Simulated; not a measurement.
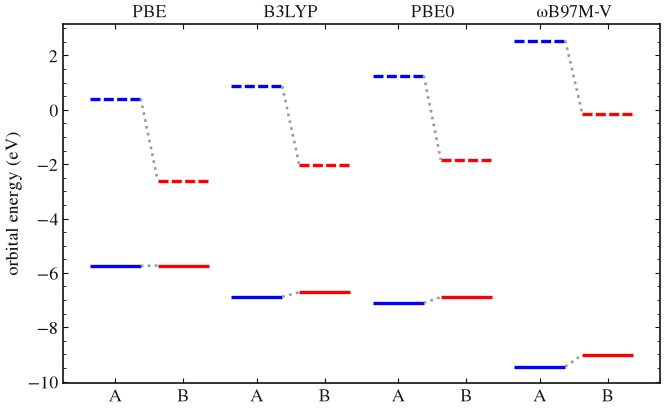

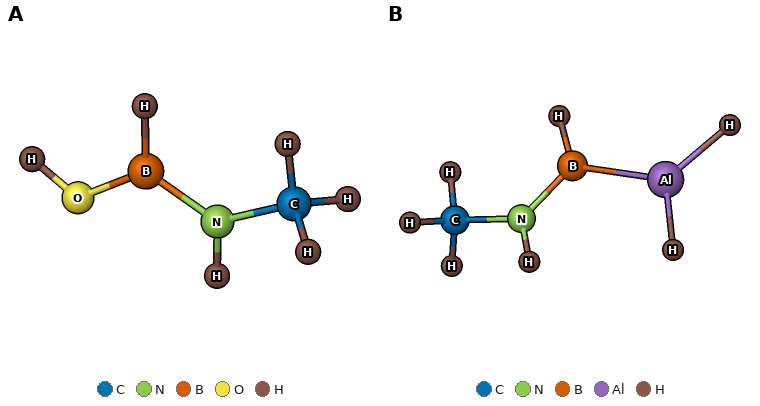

One change: A, CH₆BNO (SMILES CNBO), becomes B, CH₇AlBN (SMILES CN[BH][AlH2]). OH on B is replaced by AlH₂. HOMO (solid) and LUMO (dashed) computed in def2-TZVPP at PBE0-D4/def2-TZVP geometries, both minima by their frequencies, gas phase. Empty levels above zero depend strongly on the basis.

What does the change do to HOMO and LUMO?

Answer. PBE: the HOMO hardly moves, the LUMO falls by 3.02 eV, and the separation goes from 6.15 to 3.12 eV. B3LYP: the HOMO rises by 0.17 eV, the LUMO falls by 2.89 eV, and the separation goes from 7.75 to 4.69 eV. PBE0: the HOMO rises by 0.21 eV, the LUMO falls by 3.10 eV, and the separation goes from 8.36 to 5.06 eV. ωB97M-V: the HOMO rises by 0.43 eV, the LUMO falls by 2.69 eV, and the separation goes from 11.99 to 8.87 eV.

Do the functionals agree on the effect?

Answer. They agree on the direction for both levels; the HOMO shift lies between 0.01 and 0.43 eV and the LUMO shift between −3.10 and −2.69 eV, while the separations themselves differ by up to 5.8 eV between functionals.

Note: one conformer of each flexible molecule.
